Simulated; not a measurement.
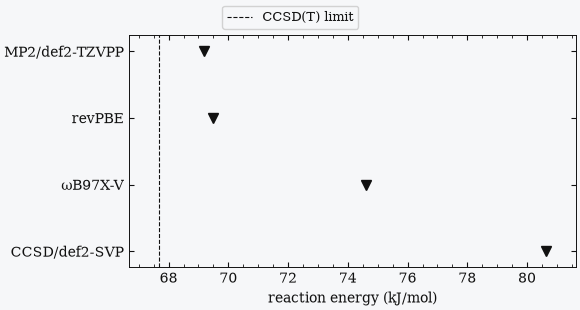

Electronic reaction energy of ZrNH₃OCl₂ ([NH2][Zr]([OH])([Cl])[Cl]) + NH₃ (N) → ZrN₂H₄Cl₂ ([NH2][Zr]([NH2])([Cl])[Cl]) + H₂O (O) (SMILES in brackets) at several levels (functionals in def2-TZVPP unless a basis is named), isolated molecules at PBE0-D4 triple-zeta geometries, minima by their frequencies, no zero-point or thermal terms. The line is frozen-core CCSD(T) at the basis limit (MP2 extrapolated from triple and quadruple zeta, plus CCSD(T) less MP2 in a smaller set). No dispersion term is added to revPBE. The distance of MP2/def2-TZVPP and CCSD/def2-SVP to the limit includes basis error. Core potentials past Kr.

### What do zero-point energy and temperature add?

Zero-point change −2.5 kJ/mol; at 298.15 K and 1 bar the CCSD(T) limit plus thermal terms gives an enthalpy of reaction of 65.6 and a free energy of 65.7 kJ/mol (harmonic PBE0-D4 modes, ideal gas).

### Which level comes closest to the line (CCSD(T) limit), and which misses most?

Closest MP2/def2-TZVPP (69.2 kJ/mol), against 67.7 kJ/mol; farthest CCSD/def2-SVP (80.6 kJ/mol).

Known limits of this run: outer-core shells are correlated without core-valence functions, which makes the correlated values less sure.
